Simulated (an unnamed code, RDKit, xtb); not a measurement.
**Isomers of C6H8FN, a sample narrowed down**

Which of a sample of isomers of C6H8FN is the most stable in the gas at 298.15 K, and what are its properties? The sample is small against all isomers, and the most stable one of this formula need not be in it.

Plan: many cheap relaxations first (GFN2-xTB), then density-functional screening, relaxation at r2SCAN-D4/def2-SVP, vibrations (at GFN2-xTB) and a final energy. The numbers are computed, not measured.

### 1 Drawing up candidates

Isomers were taken from a list of plausible structures; this is a sample, not all of them. That gives 14 candidates.

```
label                     SMILES     spin
 c029               N#C/C=C/CCCF  singlet
 c037             N=C1CC/C1=C\CF  singlet
 c043             N=C1CC=C(F)CC1  singlet
 c138             F/C=C/C1=NCCC1  singlet
 c143  N=C[C@@H]1[C@@H](F)C12CC2  singlet
 c173               N#CCCC/C=C/F  singlet
 c204         C#C[C@H](N)CC(=C)F  singlet
 c267       N#CC[C@@H]1CC[C@H]1F  singlet
 c330      C=C[C@@H]1C=NC[C@H]1F  singlet
 c387             CCC1=C(F)CC1=N  singlet
 c422           C=C/N=C/C(C)=C/F  singlet
 c551          C=C[C@](C)(C#N)CF  singlet
 c662          N#CC[C@H](F)C1CC1  singlet
 c756             CC(C)=C(F)CC#N  singlet
```

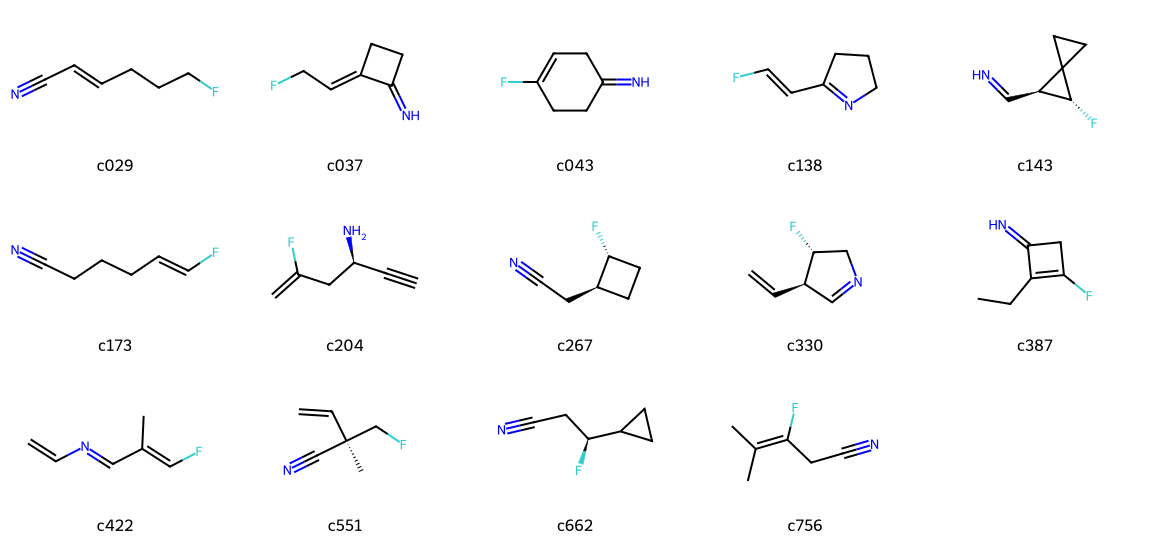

Structural formulas of the candidates.

Candidates are built by distance geometry, with a force field where one applies, in up to four conformers (letters a to d).

### 2 Search with GFN2-xTB

All 41 starts are relaxed the same way. One of them, c330a (taken from a list of plausible isomers, embedded by distance geometry and MMFF94), in full:

start.xyz reads:

```xyz
16
c330a
C      0.458236    -0.180299    -0.881636
C     -0.721176    -0.221439    -0.201476
C     -0.946131    -0.706568     1.181605
C     -1.987930    -1.771638     1.131443
C     -3.088088    -0.007572     1.977170
C     -1.623770     0.242894     2.103597
F     -1.231488    -0.064767     3.392706
N     -3.187284    -1.427436     1.479454
H      1.406019    -0.540317    -0.382222
H      0.595733     0.192008    -1.835747
H     -1.582967     0.228012    -0.760287
H      0.030499    -1.166988     1.598429
H     -1.811660    -2.799804     0.716934
H     -3.526667     0.602741     1.189327
H     -3.616324     0.072832     2.895323
H     -1.328026     1.284166     1.959195
```

Command:

```bash
$ xtb start.xyz --gfn 2 --opt
```

The program printed, shortened:

```text
* xtb version 6.7.1
[...]
          :  # basis functions                  40          :
[...]
          :  # electrons                        44          :
[...]
          :  Hamiltonian                  GFN2-xTB          :
[...]
          :  net charge                          0          :
          :  unpaired electrons                  0          :
[...]
   *** convergence criteria satisfied after 11 iterations ***
[...]
   *** GEOMETRY OPTIMIZATION CONVERGED AFTER 17 ITERATIONS ***
[...]
   *** convergence criteria satisfied after 3 iterations ***
[...]
         ::                     SUMMARY                     ::
         :::::::::::::::::::::::::::::::::::::::::::::::::::::
         :: total energy             -24.536369689218 Eh    ::
         :: gradient norm              0.000848802560 Eh/a0 ::
         :: HOMO-LUMO gap              3.835763980643 eV    ::
         ::.................................................::
         :: SCC energy               -24.850751877738 Eh    ::
         :: -> isotropic ES            0.022047200827 Eh    ::
         :: -> anisotropic ES          0.001985953790 Eh    ::
         :: -> anisotropic XC          0.013881446629 Eh    ::
         :: -> dispersion             -0.010850500263 Eh    ::
         :: repulsion energy           0.314382188520 Eh    ::
         :: add. restraining           0.000000000000 Eh    ::
         :: total charge               0.000000000000 e     ::
         :::::::::::::::::::::::::::::::::::::::::::::::::::::
[...]
        22        2.0000           -0.3916822             -10.6582 (HOMO)
        23                         -0.2507205              -6.8225 (LUMO)
[...]
     #   Z          covCN         q      C6AA      α(0)
     1   6          2.837    -0.089    30.221     9.009
     2   6          2.890    -0.030    28.746     8.790
     3   6          3.877    -0.036    21.172     6.542
     4   6          2.967     0.072    26.396     8.427
     5   6          3.861     0.003    20.491     6.437
     6   6          3.689     0.137    18.529     6.161
     7   9          0.784    -0.259    11.865     4.069
     8   7          1.835    -0.217    26.565     7.638
     9   1          0.926     0.046     2.374     2.409
    10   1          0.926     0.046     2.366     2.406
    11   1          0.925     0.035     2.510     2.478
    12   1          0.924     0.070     2.086     2.259
    13   1          0.926     0.052     2.300     2.372
    14   1          0.924     0.055     2.258     2.350
[...]
     #   Z sym  total        # sym  WBO       # sym  WBO       # sym  WBO
 ---------------------------------------------------------------------------
     1   6      3.991 --     2      1.971    10      0.975     9      0.975
     2   6      3.989 --     1      1.971     3      1.003    11      0.966
     3   6      3.994 --     2      1.003     4      0.972     6      0.970
                            12      0.945
     4   6      3.970 --     8      1.920     3      0.972    13      0.961
     5   6      3.987 --     8      1.033     6      0.970    14      0.960
                            15      0.956
     6   6      3.899 --     3      0.970     5      0.970    16      0.967
                             7      0.929
     7   9      1.001 --     6      0.929
     8   7      3.083 --     4      1.920     5      1.033
     9   1      0.998 --     1      0.975
    10   1      0.996 --     1      0.975
[...]
molecular dipole:
                 x           y           z       tot (Debye)
 q only:       -0.019       0.019      -0.682
   full:        0.251       0.217      -0.789       2.175
molecular quadrupole (traceless):
[...]
          | TOTAL ENERGY              -24.536369689218 Eh   |
          | GRADIENT NORM               0.000848802560 Eh/α |
          | HOMO-LUMO GAP               3.835763980643 eV   |
           -------------------------------------------------
[...]
```

### 3 The minima found

41 of the 41 relaxations converged; 4 ended on a minimum already found. 37 distinct structures remain, the lowest 22 here:

```
label  start           SMILES after     spin  energy (kcal/mol)
c138a  drawn         F/C=C/C1=NCCC1  singlet                0.0
c138b  drawn         F/C=C/C1=NCCC1  singlet                0.2
c043a  drawn         N=C1CC=C(F)CC1  singlet                0.4
c330a  drawn  C=C[C@@H]1C=NC[C@H]1F  singlet                7.7
c330c  drawn  C=C[C@@H]1C=NC[C@H]1F  singlet                8.5
c267a  drawn   N#CC[C@@H]1CC[C@H]1F  singlet                8.9
c330d  drawn  C=C[C@@H]1C=NC[C@H]1F  singlet                9.1
c267c  drawn   N#CC[C@@H]1CC[C@H]1F  singlet                9.5
c756a  drawn         CC(C)=C(F)CC#N  singlet               14.9
c662a  drawn      N#CC[C@H](F)C1CC1  singlet               17.6
c662b  drawn      N#CC[C@H](F)C1CC1  singlet               18.3
c662c  drawn      N#CC[C@H](F)C1CC1  singlet               18.7
c662d  drawn      N#CC[C@H](F)C1CC1  singlet               19.7
c173a  drawn           N#CCCC/C=C/F  singlet               20.3
c029a  drawn           N#C/C=C/CCCF  singlet               20.5
c173d  drawn           N#CCCC/C=C/F  singlet               20.8
c029c  drawn           N#C/C=C/CCCF  singlet               20.8
c173b  drawn           N#CCCC/C=C/F  singlet               21.0
c173c  drawn           N#CCCC/C=C/F  singlet               21.0
c029b  drawn           N#C/C=C/CCCF  singlet               21.2
c037b  drawn         N=C1CC/C1=C\CF  singlet               21.3
c029d  drawn           N#C/C=C/CCCF  singlet               21.6
```

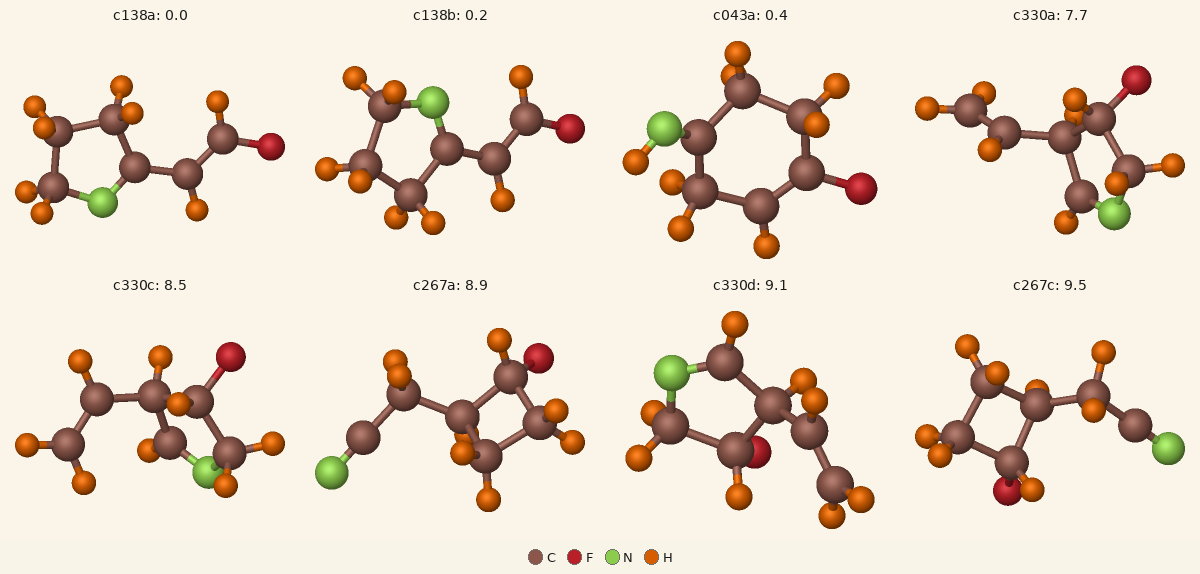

The 8 lowest minima that did not fall apart, with their GFN2-xTB energies in kcal/mol.

### 4 Second filter: single points

A choice of the minima (the low ones first, few conformers of a pattern, up to a cap) and the lowest that fell apart get a single point at r2SCAN-D4/def2-SVP on the tight-binding geometry, and one at HF/STO-3G for comparison. The lowest singlets are also tried as triplets at the same geometry (label ending in t). Within 30 kcal/mol but not screened, among others: c330d, c662c, c662d, c173b, c173c, c029b, c029d, c387b, c387a, c551c and 5 more. The first, c138a:

input.yaml reads:

```yaml
crystal:
  periodic: [false, false, false]
  atoms:
    - {symbol: C, position_ang: [0.346477, 2.533095, -1.017146]}
    - {symbol: C, position_ang: [0.391753, 1.257357, -0.655178]}
    - {symbol: C, position_ang: [-0.725702, 0.548127, -0.077217]}
    - {symbol: C, position_ang: [-1.854108, -1.152556, 0.819936]}
    - {symbol: C, position_ang: [-2.889771, -0.002787, 0.728986]}
    - {symbol: C, position_ang: [-2.078005, 1.179105, 0.180683]}
    - {symbol: F, position_ang: [1.410262, 3.148768, -1.547468]}
    - {symbol: "N", position_ang: [-0.623518, -0.671510, 0.261393]}
    - {symbol: H, position_ang: [-0.500571, 3.198574, -0.934181]}
    - {symbol: H, position_ang: [1.299844, 0.687438, -0.784351]}
    - {symbol: H, position_ang: [-1.659702, -1.460247, 1.850673]}
    - {symbol: H, position_ang: [-2.160687, -2.043081, 0.266750]}
    - {symbol: H, position_ang: [-3.317230, 0.217098, 1.704807]}
    - {symbol: H, position_ang: [-3.700289, -0.271344, 0.054299]}
    - {symbol: H, position_ang: [-2.498126, 1.588730, -0.737451]}
    - {symbol: H, position_ang: [-1.980975, 1.989378, 0.904400]}
basis:
  gaussian:
    orbitals: def2-SVP
hamiltonian:
  xc: {name: r2SCAN}
  dispersion: d4
scf:
  lower_state_search: off
```

Command:

```bash
$ dft run input.yaml --threads 4 --pin off --max-ram 7830MiB --events-out events.jsonl --progress --plain --runs-dir runs
```

The program printed, shortened:

```text
Warning: RAYON_NUM_THREADS=4 ignored (pool sized by the plan → 4); use --threads N
Functional definition: r2SCAN
  name "r2SCAN"
[...]
1732 factors; their error is unknown
[...]
mean field -10544.53147192 eV, -387.5043842530 hartree, gradient 7.8e-6 eV, S^2 0.000000; 0 other end points of the search recorded, 0 dependent functions left out
reference -10544.53148230 eV, -387.5043846344 hartree; 30, 30 occupied and 122, 122 virtual orbitals, 1732 factors
Total energy: -10544.63066440 eV, -387.5080295092 hartree
Checks for a lower state left out: stability, starts, cluster_reference, orbital_swaps, neighbouring_geometries, increment
```

Run time: 2 s. Hardware: 4 threads of Arm Neoverse V1, shared host; peak memory 0.2 GiB.

Relative energies in kcal/mol, each column from its lowest structure that stays in one piece:

```
 label                 SMILES     spin  GFN2-xTB  HF/STO-3G  r2SCAN-D4/def2-SVP
 c043a         N=C1CC=C(F)CC1  singlet       0.4       14.3                 0.0
 c138a         F/C=C/C1=NCCC1  singlet       0.0       13.3                 6.1
 c138b         F/C=C/C1=NCCC1  singlet       0.2       12.3                 7.1
 c756a         CC(C)=C(F)CC#N  singlet      14.9       16.3                 9.0
 c029a           N#C/C=C/CCCF  singlet      20.5       22.8                12.3
 c173a           N#CCCC/C=C/F  singlet      20.3       20.8                13.0
 c267a   N#CC[C@@H]1CC[C@H]1F  singlet       8.9        0.0                13.2
 c029c           N#C/C=C/CCCF  singlet      20.8       23.0                13.7
 c267c   N#CC[C@@H]1CC[C@H]1F  singlet       9.5        0.3                13.9
 c662b      N#CC[C@H](F)C1CC1  singlet      18.3       20.2                14.1
 c173d           N#CCCC/C=C/F  singlet      20.8       20.7                14.1
 c662a      N#CC[C@H](F)C1CC1  singlet      17.6       20.7                14.8
 c330a  C=C[C@@H]1C=NC[C@H]1F  singlet       7.7       25.2                16.8
 c330c  C=C[C@@H]1C=NC[C@H]1F  singlet       8.5       25.9                17.0
 c037b         N=C1CC/C1=C\CF  singlet      21.3       46.7                27.1
 c037a         N=C1CC/C1=C\CF  singlet      21.8       47.1                27.7
c138at         F/C=C/C1=NCCC1  triplet         –          –                83.2
c043at         N=C1CC=C(F)CC1  triplet         –          –               100.4
```

### 5 Third filter: density-functional geometries

6 candidates are relaxed at r2SCAN-D4/def2-SVP (chosen among the lowest in one piece, one conformer a pattern). The first, c043a:

input.yaml reads:

```yaml
crystal:
  periodic: [false, false, false]
  atoms:
    - {symbol: C, position_ang: [-0.534907, 1.620979, 0.158388]}
    - {symbol: C, position_ang: [-0.241257, 0.438265, 1.050180]}
    - {symbol: C, position_ang: [-1.118602, -0.739114, 0.757007]}
    - {symbol: C, position_ang: [-2.092388, -0.680586, -0.133917]}
    - {symbol: C, position_ang: [-2.473906, 0.526881, -0.923949]}
    - {symbol: C, position_ang: [-1.980835, 1.783991, -0.205195]}
    - {symbol: F, position_ang: [-2.843987, -1.779764, -0.391988]}
    - {symbol: "N", position_ang: [0.300451, 2.450066, -0.279966]}
    - {symbol: H, position_ang: [1.268213, 2.285050, -0.007120]}
    - {symbol: H, position_ang: [0.810425, 0.147176, 0.955911]}
    - {symbol: H, position_ang: [-0.390575, 0.749497, 2.091480]}
    - {symbol: H, position_ang: [-0.917483, -1.655902, 1.290870]}
    - {symbol: H, position_ang: [-3.558747, 0.551035, -1.047412]}
    - {symbol: H, position_ang: [-2.029275, 0.466942, -1.922344]}
    - {symbol: H, position_ang: [-2.097900, 2.664719, -0.834896]}
    - {symbol: H, position_ang: [-2.556685, 1.923232, 0.713128]}
basis:
  gaussian:
    orbitals: def2-SVP
scf:
  lower_state_search: off
relax:
  f_tol: 0.006
hamiltonian:
  xc: {name: r2SCAN}
  dispersion: d4
```

Command:

```bash
$ dft run input.yaml --threads 4 --pin off --max-ram 7830MiB --events-out events.jsonl --progress --plain --runs-dir runs
```

The program printed, shortened:

```text
Warning: RAYON_NUM_THREADS=4 ignored (pool sized by the plan → 4); use --threads N
[...]
[... 2 set-up lines as earlier in the session ...]
[...]
1732 factors; their error is unknown
[...]
mean field -10544.79111269 eV, -387.5139258753 hartree, gradient 6.2e-6 eV, S^2 0.000000; 0 other end points of the search recorded, 0 dependent functions left out
[...]
reference -10544.79112304 eV, -387.5139262555 hartree; 30, 30 occupied and 122, 122 virtual orbitals, 1732 factors
relax step   1: F+E_penalty+E_count = -10544.89730797 eV  Δ(F+E_penalty+E_count) = +0.000e0 eV  max|allowed force component| = 1.291e0 eV/Å  Δτ_max = 0.0000 Å  (20 SCF iters, accepted)
[...]
relax step   3: F+E_penalty+E_count = -10544.97173371 eV  Δ(F+E_penalty+E_count) = -1.367e-2 eV  max|allowed force component| = 1.359e-1 eV/Å  Δτ_max = 0.0563 Å  (21 SCF iters, accepted)
[...]
Atom 7 at     0.338465     2.468927    -0.279477 Å, force     0.000715     0.001625    -0.000101 eV/Å
Atom 8 at     1.272855     2.217123     0.070489 Å, force     0.001079     0.000610    -0.000007 eV/Å
Atom 9 at     0.832300     0.188302     0.988708 Å, force     0.000393     0.000198     0.000425 eV/Å
Atom 10 at    -0.394923     0.773016     2.110388 Å, force    -0.000133     0.000730    -0.000948 eV/Å
Atom 11 at    -0.897319    -1.692967     1.260162 Å, force     0.000671     0.000771    -0.000149 eV/Å
Atom 12 at    -3.605129     0.536028    -0.978336 Å, force    -0.000133     0.000670    -0.001098 eV/Å
Atom 13 at    -2.133214     0.447307    -1.950604 Å, force    -0.000887    -0.001424    -0.000867 eV/Å
Atom 14 at    -2.076860     2.672984    -0.880620 Å, force     0.000174    -0.000288     0.000270 eV/Å
Atom 15 at    -2.558404     1.967230     0.688311 Å, force     0.000575     0.001079     0.000524 eV/Å
Dipole moment:     0.038334    -0.077355     0.256920 e Å
Checks for a lower state left out: stability, starts, cluster_reference, orbital_swaps, neighbouring_geometries, increment
```

Wall time 28 s (4 threads of Arm Neoverse V1, shared host); peak memory 0.22 GiB.

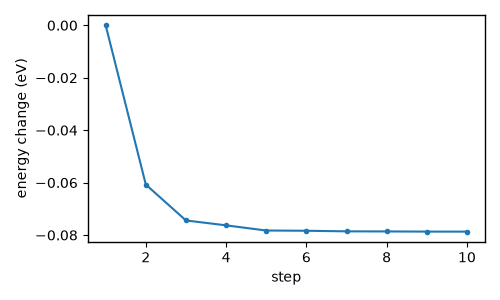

Energy along the run, all evaluated steps.

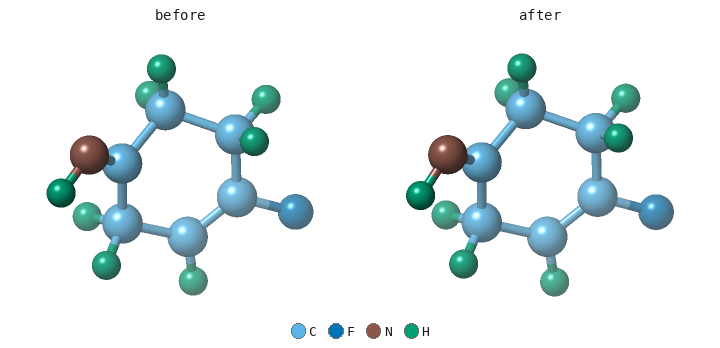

Before and after, at one scale.

After the run. Bond lengths: C1–C2 1.518 Å, C2–C3 1.504 Å, C3–C4 1.338 Å, C4–C5 1.492 Å, C1–C6 1.508 Å, C5–C6 1.534 Å, C4–F7 1.346 Å, C1–N8 1.275 Å, N8–H9 1.029 Å, C2–H10 1.105 Å, C2–H11 1.110 Å, C3–H12 1.095 Å, C5–H13 1.103 Å, C5–H14 1.106 Å, C6–H15 1.099 Å, C6–H16 1.106 Å. Some angles: C1–C2–C3 112.9°, C2–C1–C6 114.5°, C2–C1–N8 125.8°, C6–C1–N8 119.7°, C2–C3–C4 121.8°, C3–C4–C5 125.7°, C3–C4–F7 120.4°, C5–C4–F7 113.8°, C4–C5–C6 110.4°, C1–C6–C5 111.1°.

### 6 Ranking at r2SCAN-D4/def2-SVP

```
label     spin  r2SCAN-D4/def2-SVP (kcal/mol)  r2SCAN-D4/def2-SVP, relaxed (kcal/mol)  time
c043a  singlet                            0.0                                     0.0  28 s
c138a  singlet                            6.1                                     6.2  42 s
c756a  singlet                            9.0                                     8.2  73 s
c029a  singlet                           12.3                                    12.0  35 s
c267a  singlet                           13.2                                    12.3  33 s
c173a  singlet                           13.0                                    12.9  25 s
```

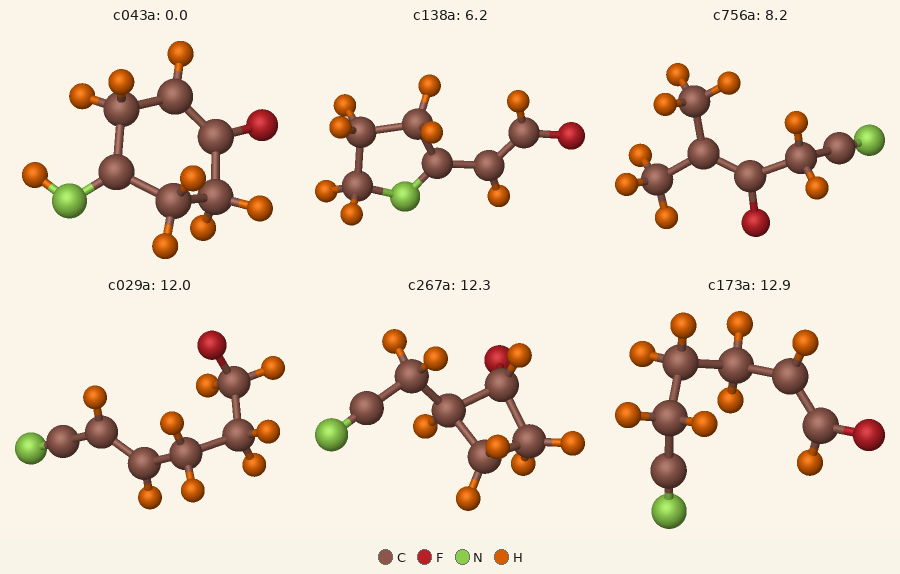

The relaxed structures, with energies at r2SCAN-D4/def2-SVP in kcal/mol.

### 7 Vibrations and thermal terms

The lowest few in one piece go on as finalists (c029a, c267a, c173a drop out). In this search the thermal terms come from GFN2-xTB at its own nearest minimum. The first, c043a:

start.xyz reads:

```xyz
16
c043a
C     -0.524095     1.634319     0.151306
C     -0.238720     0.451703     1.059676
C     -1.098181    -0.743879     0.753231
C     -2.088122    -0.689671    -0.145118
C     -2.503992     0.520772    -0.910965
C     -1.973587     1.790767    -0.233803
F     -2.808531    -1.789494    -0.433172
N      0.338465     2.468927    -0.279477
H      1.272855     2.217123     0.070489
H      0.832300     0.188302     0.988708
H     -0.394923     0.773016     2.110388
H     -0.897319    -1.692967     1.260162
H     -3.605129     0.536028    -0.978336
H     -2.133214     0.447307    -1.950604
H     -2.076860     2.672984    -0.880620
H     -2.558404     1.967230     0.688311
```

Command:

```bash
$ xtb start.xyz --gfn 2 --ohess tight
```

The program printed, shortened:

```text
* xtb version 6.7.1
[...]
          :  # basis functions                  40          :
[...]
          :  # electrons                        44          :
[...]
          :  Hamiltonian                  GFN2-xTB          :
[...]
          :  net charge                          0          :
          :  unpaired electrons                  0          :
[...]
   *** convergence criteria satisfied after 11 iterations ***
[...]
   *** GEOMETRY OPTIMIZATION CONVERGED AFTER 9 ITERATIONS ***
[...]
   *** convergence criteria satisfied after 3 iterations ***
[...]
         ::                     SUMMARY                     ::
         :::::::::::::::::::::::::::::::::::::::::::::::::::::
         :: total energy             -24.548082596322 Eh    ::
         :: gradient norm              0.000192021475 Eh/a0 ::
         :: HOMO-LUMO gap              3.865969719194 eV    ::
         ::.................................................::
         :: SCC energy               -24.869246409905 Eh    ::
         :: -> isotropic ES            0.025179042232 Eh    ::
         :: -> anisotropic ES          0.000730395083 Eh    ::
         :: -> anisotropic XC          0.012436531387 Eh    ::
         :: -> dispersion             -0.011160153438 Eh    ::
         :: repulsion energy           0.321163813583 Eh    ::
         :: add. restraining           0.000000000000 Eh    ::
         :: total charge              -0.000000000000 e     ::
         :::::::::::::::::::::::::::::::::::::::::::::::::::::
[...]
        22        2.0000           -0.3797659             -10.3340 (HOMO)
        23                         -0.2376941              -6.4680 (LUMO)
[...]
molecular dipole:
                 x           y           z       tot (Debye)
 q only:        0.145       0.416       0.330
   full:        0.256       0.105       0.609       1.701
molecular quadrupole (traceless):
[...]
          | TOTAL ENERGY              -24.548082596328 Eh   |
          | TOTAL ENTHALPY            -24.411666287706 Eh   |
          | TOTAL FREE ENERGY         -24.451632655695 Eh   |
          | GRADIENT NORM               0.000191949004 Eh/α |
[...]
```

Hardware: 4 threads of Arm Neoverse V1, shared host.

### 8 Zero-point energy and free-energy terms

As xtb prints them, at 298.15 K, with its own treatment of low modes:

```
label          SMILES     spin  lowest mode (cm⁻¹)  zero-point (kcal/mol)  G − E (kcal/mol)
c043a  N=C1CC=C(F)CC1  singlet                  63                   80.4              60.5
c138a  F/C=C/C1=NCCC1  singlet                  31                   80.0              59.4
c756a  CC(C)=C(F)CC#N  singlet                 13i                   78.2              56.2
```

c756a keeps an imaginary mode, a small one that points to a nearly free motion; the harmonic terms are rough for it.

[end of part 1 of 2]
